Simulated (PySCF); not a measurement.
Atomic calculation, with input and output: Dy

Dy, configuration 1s2 2s2 2p6 3s2 3p6 3d10 4s2 4p6 4d10 4f10 5s2 5p6 5d1 6s1, multiplicity 7. Computed at this level: unrestricted TPSS, ANO-RCC-VTZP, spin-free X2C-1e, Gaussian nucleus (PySCF).

### Log (extracts)
```
damping factor = 0
level_shift factor = 0
DIIS = <class 'pyscf.scf.diis.CDIIS'>
diis_start_cycle = 1
diis_space = 10
diis_damp = 0
SCF conv_tol = 1e-09
SCF conv_tol_grad = None
number electrons alpha = 36  beta = 30
XC functionals = TPSS
    J. Tao, J. P. Perdew, V. N. Staroverov, and G. E. Scuseria.,  Phys. Rev. Lett. 91, 146401 (2003)
    J. P. Perdew, J. Tao, V. N. Staroverov, and G. E. Scuseria.,  J. Chem. Phys. 120, 6898 (2004)
    J. Tao, J. P. Perdew, V. N. Staroverov, and G. E. Scuseria.,  Phys. Rev. Lett. 91, 146401 (2003)
    J. P. Perdew, J. Tao, V. N. Staroverov, and G. E. Scuseria.,  J. Chem. Phys. 120, 6898 (2004)
cycle= 1 E= -12155.7592932819  delta_E= 0.17  |g|= 1.25  |ddm|= 0.906
cycle= 2 E= -12154.893784928  delta_E= 0.866  |g|= 3.13  |ddm|= 1.19
cycle= 3 E= -12155.9501703925  delta_E= -1.06  |g|= 0.405  |ddm|= 0.575
cycle= 4 E= -12155.9763465213  delta_E= -0.0262  |g|= 0.0404  |ddm|= 0.182
cycle= 5 E= -12155.976736364  delta_E= -0.00039  |g|= 0.00969  |ddm|= 0.0369
cycle= 6 E= -12155.9767506689  delta_E= -1.43e-05  |g|= 0.00154  |ddm|= 0.00667
cycle= 7 E= -12155.9767513972  delta_E= -7.28e-07  |g|= 0.000176  |ddm|= 0.00259
cycle= 8 E= -12155.9767514441  delta_E= -4.69e-08  |g|= 0.000118  |ddm|= 0.000946
cycle= 9 E= -12155.9767514502  delta_E= -6.13e-09  |g|= 6.91e-06  |ddm|= 0.000377
cycle= 10 E= -12155.9767514502  delta_E= -2.91e-11  |g|= 3.69e-06  |ddm|= 3.02e-05
converged SCF energy = -12155.9767514502  <S^2> = 12.003315  2S+1 = 7.000947
```

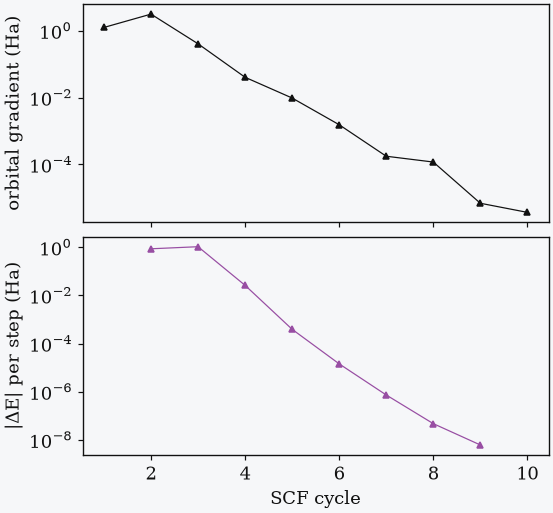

Fig. 1: Convergence: orbital gradient and change of the energy from step to step (the smallest changes aren't drawn) against the SCF cycle. The residual comes down, with one marked jump up, by a factor of about 3, at step 2. It goes from 1.2 to 3.7×10⁻⁶ in 10 steps.

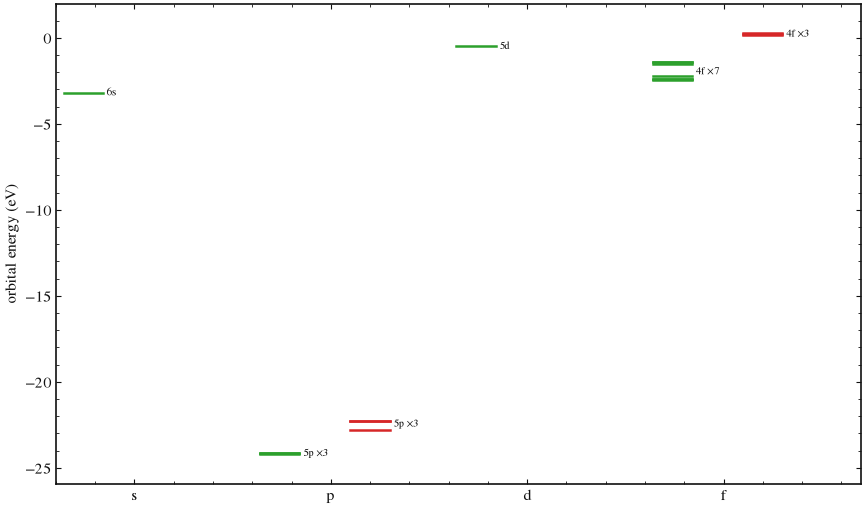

Fig. 2: Orbital energies of the mean field, from the top down to −24.2 eV, by angular momentum, α spin at the left of each column and β at the right; ×n counts the orbitals under one label. Empty levels that the record names by l alone aren't drawn. The highest filled orbital is 4f β at 0.269 eV, the lowest empty one s β at −2.12 eV. A filled level above zero isn't a property of the atom (see the remarks).

### Input
```python
from pyscf import gto, scf, dft, mp, cc
import basis_set_exchange as bse
mol = gto.M(atom="Dy 0 0 0", charge=0, spin=6, symmetry="D2h",
            basis=gto.basis.parse(bse.get_basis("ANO-RCC-VTZP", elements=["Dy"], fmt="nwchem")),
            nucmod="G")
mf = dft.UKS(mol, xc="TPSS").sfx2c1e()
mf.irrep_nelec = {'Ag': (10, 9), 'B1g': (3, 2), 'B2g': (2, 2), 'B3g': (2, 2), 'Au': (1, 0), 'B1u': (6, 4), 'B2u': (6, 6), 'B3u': (6, 5)}
mf.kernel()
```

The script is an equivalent of what the driver set up; the driver started from orbitals of its own, so the log can be shorter than this script's would be, and it computed the properties (radii, ⟨L²⟩, response) afterwards. It held the occupations shell by shell, which the script's counts by irreducible representation don't always enforce.

### Summary

```
      quantity                                        value
       outcome  converged; a filled orbital lies above zero
  total energy                          −12155.9768 hartree
          ⟨S²⟩                                       12.003
          ⟨L²⟩                                        40.07
SCF iterations                                           10
      hardware                    1 CPU thread, shared host
      CPU time                       20 s (integrals apart)
```

### Remarks

The highest filled orbital (4f, 0.269 eV) lies above zero. Either the basis lacks functions of the right size for that shell or the functional's self-interaction leaves it unbound, so its level and radius depend on the basis and aren't properties of the atom. The driver held the occupations shell by shell, and empty s levels lie below the filled 4f. This is not the ground configuration of the species. ⟨L²⟩ departs from that of the intended term, so the determinant mixes terms.
